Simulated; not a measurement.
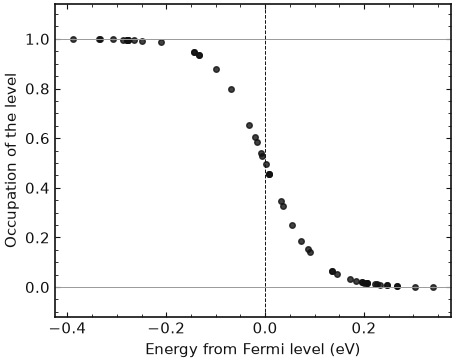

Occupations of the one-electron levels of the k mesh against their energy, from a run on Pt₃Rh, space group Pm-3m, 4 atoms in the cell, with the program.

Name the smearing function and its width.

Fermi-Dirac smearing with a width of 0.05 eV. The occupations stay between 0 and 1 and have long exponential tails; the slope at the Fermi level is 1/(4 × width).

Cost: the run behind this (4 atoms in its input) took 19 s of wall time on one thread of Intel Xeon Platinum 8259CL (Skylake/Cascade Lake). The host was shared with other jobs. The program was a development build.
